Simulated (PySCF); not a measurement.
## C11H20O2: NMR shielding calculation

C11H20O2, computed with GIAO PBE0/6-31G* NMR shielding, non-relativistic, gas phase (PySCF 2.14.0).

The geometry comes from this level: GFN2-xTB. Figures and captions count atoms from 1; the log counts them from 0 in places.

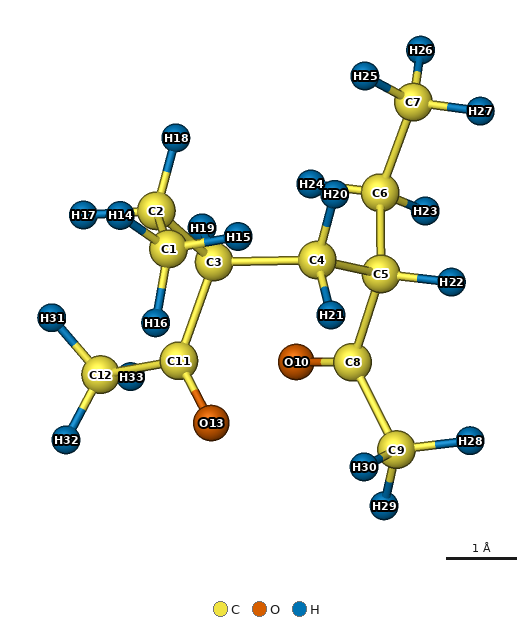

The input geometry (ball-and-stick view, seen at a tilt; atoms are numbered from 1 in the order of the input).

**Input file**
```
{"job": {"xc": "PBE0", "basis": "6-31G*", "kind": "nmr", "pop": false}, "charge": 0, "multiplicity": 1}
C     -2.783131     1.068132     1.100543
C     -2.166215     1.087512    -0.292948
C     -0.922289     0.186297    -0.432759
C      0.163091     0.568899     0.577121
C      1.582700     0.132059     0.163475
C      2.137980     0.897918    -1.045592
C      2.274853     2.396181    -0.807467
C      1.562775    -1.360185    -0.136871
C      1.787370    -2.265290     1.040904
O      1.343902    -1.783376    -1.247046
C     -1.354180    -1.261603    -0.248610
C     -1.811425    -1.951491    -1.501345
O     -1.335535    -1.808788     0.827950
H     -3.716202     1.627069     1.101207
H     -2.116145     1.520326     1.829569
H     -2.992752     0.049033     1.414550
H     -2.916030     0.767105    -1.020207
H     -1.878907     2.110605    -0.548001
H     -0.544614     0.300624    -1.451549
H      0.164913     1.649077     0.724471
H     -0.079606     0.098951     1.532320
H      2.239390     0.314881     1.020149
H      3.123249     0.483471    -1.273436
H      1.508968     0.716509    -1.917347
H      1.303140     2.875614    -0.722917
H      2.802894     2.856556    -1.639083
H      2.837402     2.590850     0.103512
H      2.609787    -1.917075     1.659484
H      1.972648    -3.281369     0.702628
H      0.877103    -2.262613     1.639933
H     -2.402285    -1.288457    -2.127400
H     -2.373769    -2.849467    -1.259270
H     -0.916017    -2.236133    -2.053819
```

The first line tells a small driver script what to run in PySCF; the rest is the geometry in Å.

Machine: 1 CPU thread, shared host.

Launch command:
```bash
OMP_NUM_THREADS=1 python <driver script> task.json out
```

**Log**
```
coarse grid: 26520 points
cycle   1  E = -580.8277479206  dE =  1.630e+00  |g| = 1.105e+00  |ddm| = 5.055e+00
cycle   2  E = -580.2641367388  dE =  5.636e-01  |g| = 2.036e+00  |ddm| = 2.863e+00
cycle   3  E = -581.0736310616  dE = -8.095e-01  |g| = 2.573e-01  |ddm| = 2.092e+00
cycle   4  E = -581.0892596803  dE = -1.563e-02  |g| = 6.079e-02  |ddm| = 3.013e-01
cycle   5  E = -581.0900949601  dE = -8.353e-04  |g| = 1.420e-02  |ddm| = 6.942e-02
cycle   6  E = -581.0901397785  dE = -4.482e-05  |g| = 4.619e-03  |ddm| = 1.863e-02
cycle   7  E = -581.0901446504  dE = -4.872e-06  |g| = 1.130e-03  |ddm| = 5.895e-03
final grid: 253144 points
cycle   8  E = -580.9773768706  dE = -9.795e-05  |g| = 1.631e-02  |ddm| = 5.694e-02
cycle   9  E = -580.9772833615  dE =  9.351e-05  |g| = 2.708e-02  |ddm| = 3.691e-02
cycle  10  E = -580.9774365299  dE = -1.532e-04  |g| = 4.154e-03  |ddm| = 2.406e-02
cycle  11  E = -580.9774401067  dE = -3.577e-06  |g| = 3.163e-04  |ddm| = 3.609e-03
cycle  12  E = -580.9774401267  dE = -2.001e-08  |g| = 1.456e-04  |ddm| = 5.187e-04
cycle  13  E = -580.9774401312  dE = -4.432e-09  |g| = 6.249e-05  |ddm| = 2.009e-04
cycle  14  E = -580.9774401318  dE = -6.642e-10  |g| = 2.773e-05  |ddm| = 7.181e-05
```

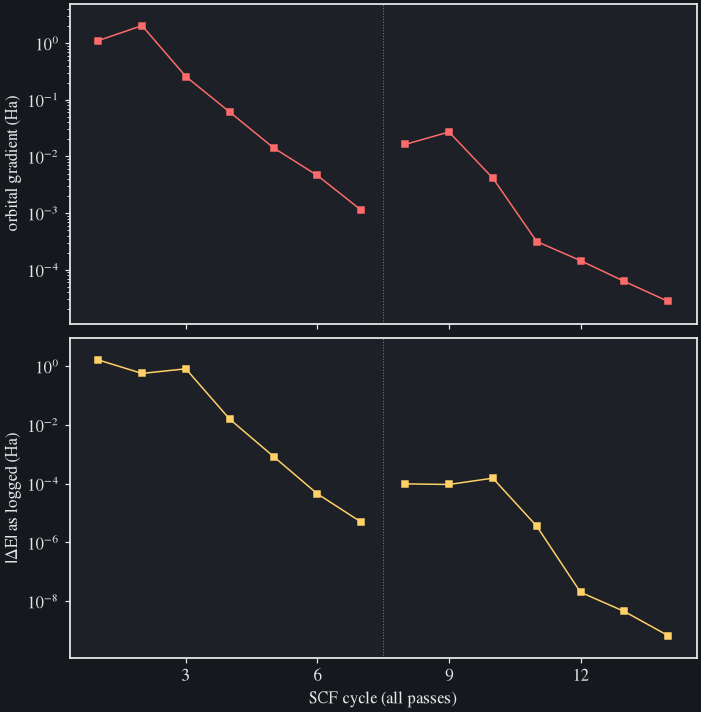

Convergence of the self-consistent field: orbital gradient and size of the energy change against the SCF cycle. The dotted line marks the change from a coarse to the final integration grid. The first 7 cycles use a coarse grid, the final grid takes over at cycle 8, and the field converges after 14 cycles in all.

```
converged SCF energy = -580.9774401318

GIAO shielding tensors (ppm)
atom      isotropic    diamagn.    paramagn.     s11        s22        s33       span
  0 C      186.758     248.044     -61.286    180.151    185.271    194.851     14.700
  1 C      168.927     244.329     -75.402    161.828    164.357    180.598     18.770
  2 C      152.341     251.793     -99.452    131.327    152.335    173.361     42.034
  3 C      168.448     250.656     -82.207    155.447    165.155    184.743     29.296
  4 C      144.708     246.820    -102.112    125.045    138.319    170.759     45.715
  5 C      174.408     244.611     -70.203    162.483    176.771    183.971     21.487
  6 C      183.567     247.894     -64.328    173.473    181.571    195.655     22.182
  7 C       -9.532     246.891    -256.423    -77.862    -67.931    117.197    195.058
  8 C      165.594     256.085     -90.491    143.278    152.515    200.989     57.711
  9 O     -260.596     402.323    -662.919   -814.049   -342.388    374.650   1188.699
 10 C       -5.618     247.794    -253.412    -71.822    -62.391    117.360    189.181
 11 C      167.315     256.327     -89.011    146.989    155.079    199.878     52.888
 12 O     -246.918     403.112    -650.030   -780.442   -341.558    381.246   1161.688
 13 H       31.710      29.454       2.256     26.721     28.938     39.470     12.748
 14 H       31.518      31.219       0.300     26.526     31.655     36.373      9.847
 15 H       31.640      30.528       1.111     26.548     32.172     36.199      9.651
 16 H       30.684      31.899      -1.216     25.392     30.463     36.196     10.804
 17 H       30.773      31.829      -1.056     26.423     30.064     35.834      9.411
 18 H       29.315      36.685      -7.370     24.515     31.179     32.252      7.737
 19 H       30.915      35.765      -4.849     25.900     32.714     34.132      8.232
 20 H       29.476      35.636      -6.160     25.344     30.067     33.018      7.673
 21 H       29.734      34.560      -4.826     24.661     30.089     34.453      9.792
 22 H       31.050      31.573      -0.524     25.647     30.634     36.868     11.222
 23 H       30.357      32.861      -2.505     26.115     30.186     34.768      8.653
 24 H       31.410      31.733      -0.323     26.360     32.150     35.721      9.361
 25 H       31.311      29.561       1.751     26.634     28.609     38.692     12.058
 26 H       31.825      30.630       1.195     27.459     29.840     38.176     10.716
 27 H       30.475      31.491      -1.016     26.596     30.697     34.132      7.536
 28 H       30.804      29.979       0.825     27.350     29.062     35.999      8.649
 29 H       29.588      32.136      -2.548     25.645     30.919     32.199      6.553
 30 H       30.216      32.085      -1.869     26.486     30.981     33.181      6.695
 31 H       30.822      29.791       1.030     27.429     28.704     36.331      8.902
 32 H       29.953      31.440      -1.487     25.906     30.670     33.283      7.377
```

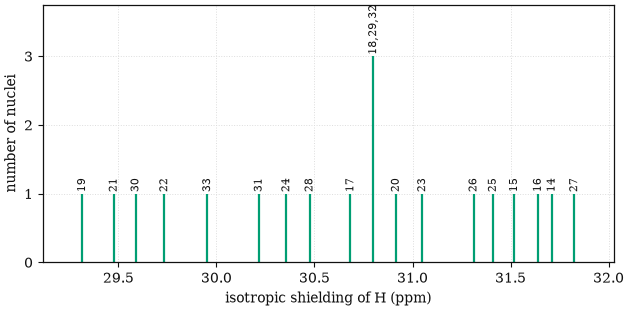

Isotropic shieldings of the hydrogen nuclei in this fixed geometry, labelled by atom number; shielding grows to the right, so chemical shift grows to the left. The least shielded is H19 (29.3 ppm), the most shielded H27 (31.8 ppm).

**Summary**

| quantity | value |
| --- | --- |
| outcome | converged |
| total energy | −580.977440 hartree |
| HOMO | −6.77 eV |
| LUMO | −0.24 eV |
| dipole moment | 2.16 D |
| isotropic shielding, C | −9.5 to 186.8 ppm |
| isotropic shielding, O | −260.6 to −246.9 ppm |
| isotropic shielding, H | 29.3 to 31.8 ppm |
| wall time | 69 s |
| peak memory | 1.3 GiB |

Hardware used: one thread of Arm Neoverse V1. The machine was shared with other jobs.
